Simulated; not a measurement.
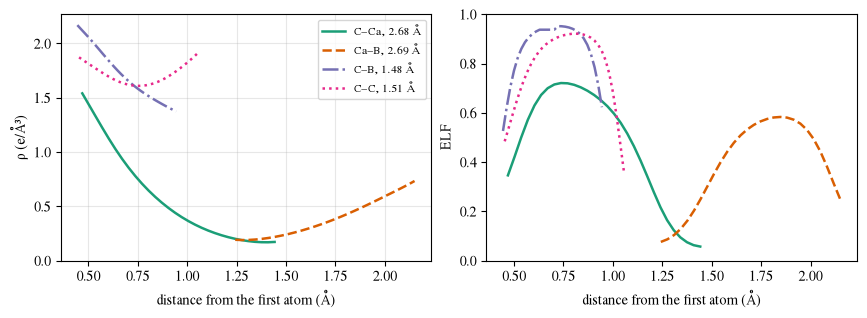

Figure. C2H8B2Ca. Total electron density and electron localisation function along straight lines between neighbouring atoms. The curves leave out the atomic cores.

Geometry: B3LYP/6-31G*.

Level of theory: isolated molecule in a Gaussian basis; Kohn-Sham density functional theory, functional PBE0.

The calculation's input:

```
basis:
  gaussian:
    orbitals: def2-TZVPD
crystal:
  periodic: [false, false, false]
  atoms:
    - {symbol: C, position_ang: [-0.311359, 0.280953, 0.376921]}
    - {symbol: C, position_ang: [1.137658, 0.116491, -0.019021]}
    - {symbol: B, position_ang: [0.223296, 0.838663, -1.140562]}
    - {symbol: B, position_ang: [-0.875194, 1.587419, 0.791919]}
    - {symbol: Ca, position_ang: [1.842296, 2.704820, -0.082626]}
    - {symbol: H, position_ang: [0.266354, 2.033765, -1.406972]}
    - {symbol: H, position_ang: [-0.135571, 0.199984, -2.082521]}
    - {symbol: H, position_ang: [-0.951292, -0.593372, 0.286656]}
    - {symbol: H, position_ang: [-2.035735, 1.821294, 0.942340]}
    - {symbol: H, position_ang: [-0.139616, 2.549501, 1.041170]}
    - {symbol: H, position_ang: [1.870593, 0.514847, 0.707492]}
    - {symbol: H, position_ang: [1.458836, -0.890285, -0.278658]}
    - {symbol: H, position_ang: [3.416531, 3.946640, -0.128781]}
magnetization:
  spin_polarized: false
  initial_magnetization: 0
hamiltonian:
  xc: {name: PBE0}
output:
  forces: true
  orbitals: {seedname: orbitals}
```

Launched as:

```sh
dft run input.yaml --threads 2 --pin off --max-ram 4350MiB --events-out events.jsonl --progress --plain --runs-dir runs
```

Compare the contacts.

C–Ca (2.68 Å): ρ is about 0.17 e/Å³ halfway; the ELF peaks at about 0.70 in the valence shell of C, 0.7 Å from its nucleus, and is about 0.10 at the midpoint.
Ca–B (2.69 Å): the density is about 0.19 e/Å³ at the midpoint; the ELF peaks at about 0.60 in the valence shell of B, 0.8 Å from its nucleus, and is about 0.15 at the midpoint.
C–B (1.48 Å): the density is about 1.6 e/Å³ at the midpoint; the ELF peaks at about 0.95 between the atoms (a covalent bond).
C–C (1.51 Å): the density is about 1.6 e/Å³ at the midpoint; the ELF peaks at about 0.90 between the atoms: localised, covalent bonding.

Timing: the run behind this (13 atoms in its input) needed 10 s of wall time on 2 threads of Arm Neoverse V2. The host was shared with other jobs. The program was a development build.
